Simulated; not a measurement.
## Electronic structure of H₂O···CH₃NOS in real space

Input

```
crystal:
  periodic: [false, false, false]
  atoms:
    - {symbol: H, position_ang: [-0.818802, -1.666046, -0.308266]}
    - {symbol: O, position_ang: [0.747088, -0.707681, -0.236990]}
    - {symbol: C, position_ang: [0.630314, 0.444050, 0.134803]}
    - {symbol: N, position_ang: [1.683401, 1.272354, 0.277614]}
    - {symbol: S, position_ang: [-0.923359, 1.214931, 0.539546]}
    - {symbol: H, position_ang: [-1.635244, 0.088384, 0.270761]}
    - {symbol: O, position_ang: [-1.784870, -1.786327, -0.245808]}
    - {symbol: H, position_ang: [2.601470, 0.907152, 0.093317]}
    - {symbol: H, position_ang: [1.579090, 2.211715, 0.613744]}
    - {symbol: H, position_ang: [-2.079088, -1.978432, -1.138719]}
basis:
  gaussian: {orbitals: def2-TZVPP}
hamiltonian: {xc: pbe0, dispersion: d4}
output: {orbitals: {seedname: orbitals}}
```

Launched as:

```sh
dft run in.yaml --threads 4 --pin off --events-out ev --progress --plain --max-ram 9574MiB
```

The product side of a reaction path; geometry: PBE0-D4/def2-TZVP.

The calculation used RKS PBE0-D4/def2-TZVPP.

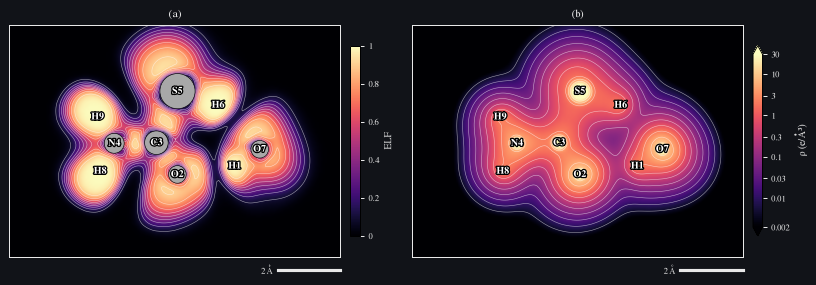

Figure 1. (a) ELF; (b) total electron density on the plane of atoms C3, N4 and H9. Grey discs cover the atomic cores in the ELF map.

What does the map show?

Atoms in the plane: H, O, C, N and S. O2···H1 (1.84 Å): the density falls to about 0.23 e/Å³ on the way; the ELF dips to about 0.15 between them: a closed-shell contact with the geometry of a hydrogen bond. C–O (1.22 Å): the density is about 3.3 e/Å³ at the midpoint; the ELF peaks at about 0.85 between the atoms: a multiple bond. C–N (1.35 Å): ρ at the midpoint is about 2.4 e/Å³; the ELF peaks at about 0.90 between the atoms, as expected for a covalent bond. C–S (1.78 Å): ρ is about 1.3 e/Å³ halfway; the ELF peaks at about 0.90 between the atoms: a covalent bond. O–H (0.98 Å): ρ at the midpoint is about 3.8 e/Å³; the ELF climbs to about 1 towards the hydrogen, as it does in any bond to H: a covalent bond by its length. The ELF also peaks beside O2 and S5, away from the bonds: lone-pair regions.

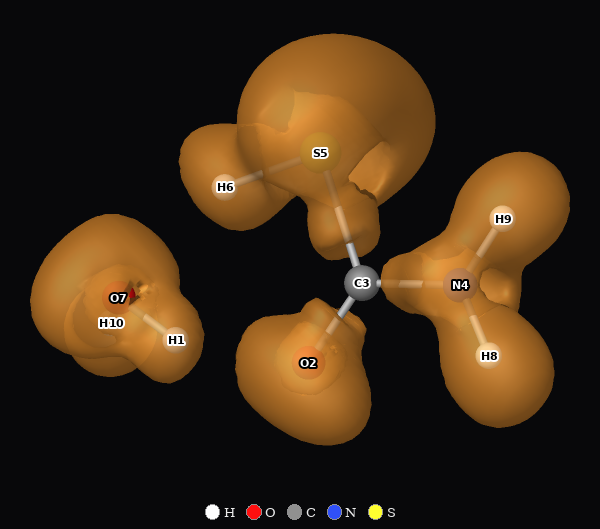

Figure 2. Isosurface of the ELF at 0.75 (orange), seen at a tilt. Core shells and regions of very low density are left out.

What do the ELF domains correspond to?

The ELF exceeds this value in one region on O in which the atom's valence shell and bonds are merged, one region on S in which the atom's valence shell and bonds are merged, one joined region spread over several atoms (H, N), in which their bonds and any lone pairs are merged and one joined region spread over several atoms (H, O), in which their bonds and any lone pairs are merged.

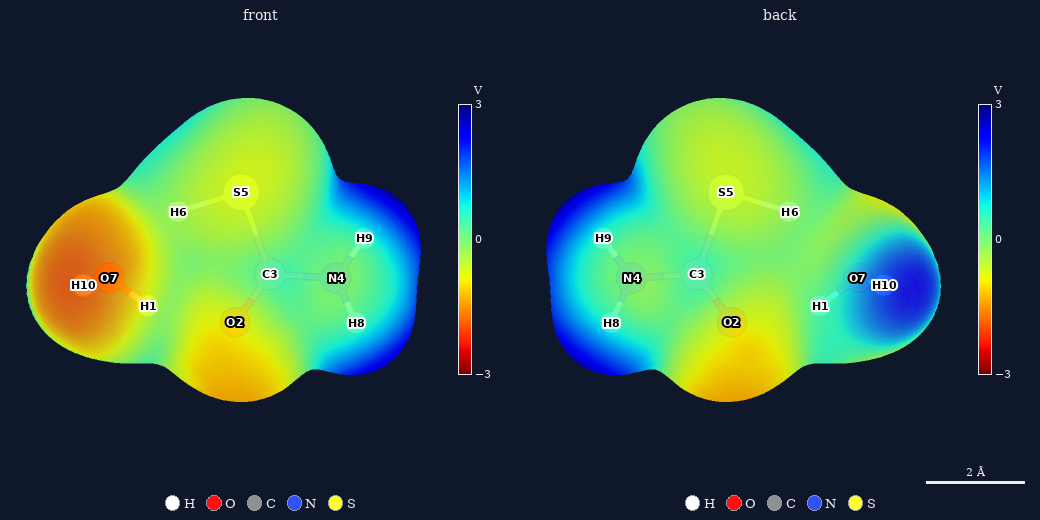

Figure 3. The molecular electrostatic potential painted on the density surface at 0.002 e/bohr³, seen from the front and from behind; the colour scale runs from red (negative) to blue (positive).

Which sites attract a positive test charge, and which a negative one?

A positive charge is drawn to the negative regions and a negative charge to the positive ones. The most negative region (about −1.8 V) lies over O7, the most positive (about +2.7 V) over H9. O7 is a likely acceptor of a hydrogen bond.

The PBE0-D4/def2-TZVPP run behind this (10 atoms in its input) needed 2.3 s of wall time on 4 threads of AMD EPYC 7R43. The host was shared, and the program was a development build.
